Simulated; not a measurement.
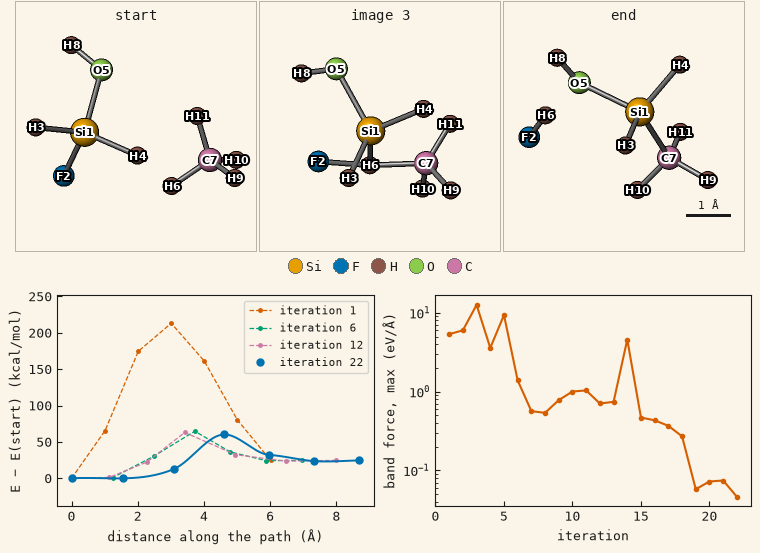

A search for the minimum-energy path of CH7FOSi, made up of SiH3OF and CH4 by the nudged elastic band. Images are numbered from 0 (start) to 6 (end). The plot follows the band through its iterations. A ball-and-stick model, seen from a free direction.

Computed with an electronic-structure code, RKS PBE0-D4/def2-SVP.

The input:
```yaml
crystal:
  periodic: [false, false, false]
  atoms:
    - {symbol: Si, position_ang: [-0.649174, 0.771231, -1.442841]}
    - {symbol: F, position_ang: [0.856849, 0.351757, -1.766735]}
    - {symbol: H, position_ang: [-1.143622, 1.470858, -2.652154]}
    - {symbol: H, position_ang: [-1.409146, -0.447133, -1.112052]}
    - {symbol: O, position_ang: [-0.717654, 1.732884, -0.127960]}
    - {symbol: H, position_ang: [1.343160, -1.230902, 0.587815]}
    - {symbol: C, position_ang: [0.693627, -1.302817, 1.459955]}
    - {symbol: H, position_ang: [-0.405716, 2.635974, -0.197529]}
    - {symbol: H, position_ang: [-0.079814, -2.048806, 1.277053]}
    - {symbol: H, position_ang: [1.282511, -1.598148, 2.328113]}
    - {symbol: H, position_ang: [0.228981, -0.334897, 1.646335]}
basis:
  gaussian: {orbitals: def2-SVP}
hamiltonian: {xc: pbe0, dispersion: d4}
neb:
  images: 5
  climbing: true
  max_iterations: 40
  initial_path: idpp
  final_atoms:
    - {symbol: Si, position_ang: [-0.950366, 0.021815, -0.350897]}
    - {symbol: F, position_ang: [2.595349, 0.936992, -0.067617]}
    - {symbol: H, position_ang: [-1.212098, -0.534348, -1.705875]}
    - {symbol: H, position_ang: [-2.246879, 0.471426, 0.223920]}
    - {symbol: O, position_ang: [0.065170, 1.345586, -0.488311]}
    - {symbol: H, position_ang: [1.691099, 1.150398, -0.225851]}
    - {symbol: C, position_ang: [-0.069465, -1.180396, 0.743076]}
    - {symbol: H, position_ang: [-0.213840, 2.078603, -1.039298]}
    - {symbol: H, position_ang: [-0.653253, -2.098177, 0.847953]}
    - {symbol: H, position_ang: [0.907092, -1.434965, 0.325454]}
    - {symbol: H, position_ang: [0.087189, -0.756936, 1.737446]}
```

Command:
```bash
dft run in.yaml --threads 4 --pin off --events-out ev --progress --plain --max-ram 9574MiB
```

Q: Did the band converge, and can the barrier be trusted?

A: The run is converged, with reservations. The band converged in 22 iterations. The largest component of the band force went from 5.4 to 0.046 eV/Å. The climbing image converged on the top of the path. The largest force component is 0.95 eV/Å at the start and 0.35 eV/Å at the end; unless such forces sit on atoms held in place, that end is no minimum, and the barrier measured from it can be far off. The first iteration put the highest image at 213.2 kcal/mol. The energy climbs by 60.3 kcal/mol to image 3 and then falls by 35.6 kcal/mol, so the end point sits at +24.7 kcal/mol.

Limits of the set-up: the start holds two separate molecules, 2.9 Å apart at their closest, whose relative position is a soft coordinate.

Timing: the run behind this (11 atoms in its input) took 6.2 min on 4 threads of AMD EPYC. The host was shared with other jobs. The program was a development build.
